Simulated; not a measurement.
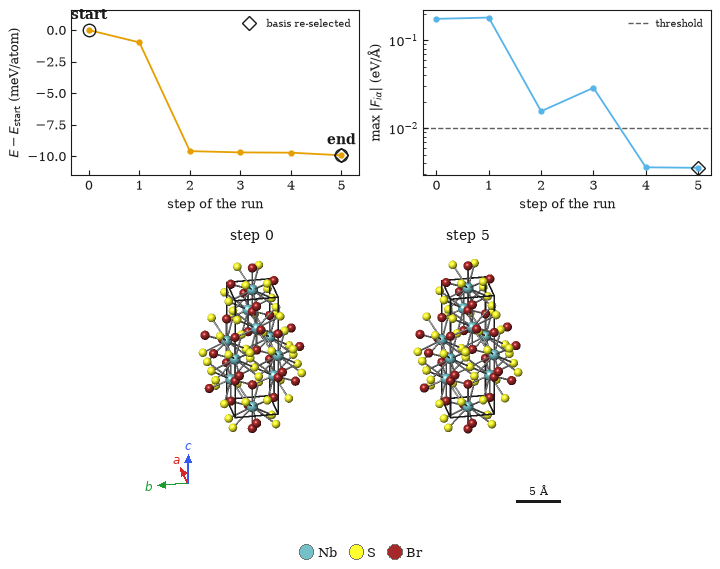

First and last geometry of a relaxation of solid NbS₂Br₂ (built on the BaAg2O2-141 type type), with the history of the run. Style: ball-and-stick. Shown: the conventional cell (2 times the calculation's cell), from a free direction. Lengths and directions refer to the drawn axes.

Method: DFT, r2SCAN+rVV10, plane waves, PAW. (plane-wave cutoff 500 eV; k-point mesh 6 × 6 × 6; occupations fermi dirac; smearing width 0.03 eV; no spin polarisation; cell and atoms relaxed; force threshold 0.01 eV/Å; at most 120 steps)

Did the run converge, and what did it change?

Answer. It converged. Over 4 accepted moves (5 points after the start) the energy falls by 9.9 meV per atom. The largest force component goes from 0.18 to 0.0036 eV/Å. The pressure goes from 3.87 to 0.00 GPa. At 1 point the geometry stayed and the basis and grid were re-selected for the new cell (energy shift of 0.2 meV per atom at most each time). The largest moves relative to the cell, 0.015 Å, are those of Br atoms. S and Nb stay in place. The drawn cell changes as follows: a = b 5.044 → 5.116 Å (+1.4 %), c 14.868 → 15.069 Å (+1.3 %); the volume changes by +4.3 %. Some distances before and after: Br–Nb 2.779 → 2.832 Å, Nb–S 3.377 → 3.425 Å, Br–Nb 2.691 → 2.724 Å. The space group stays I4_1/amd (No. 141).

Time and hardware: the r2SCAN+rVV10 relaxation behind this (10 atoms in its input) needed 2.2 min of wall time on 4 threads of AMD EPYC (Zen 3), with a peak memory of 1.4 GiB. The command was `dft run input.yaml --threads 4 --pin off --max-ram 4608MiB --backend cpu --events-out ev --progress --plain --runs-dir out`. The host was shared with other jobs. The program was a development build.
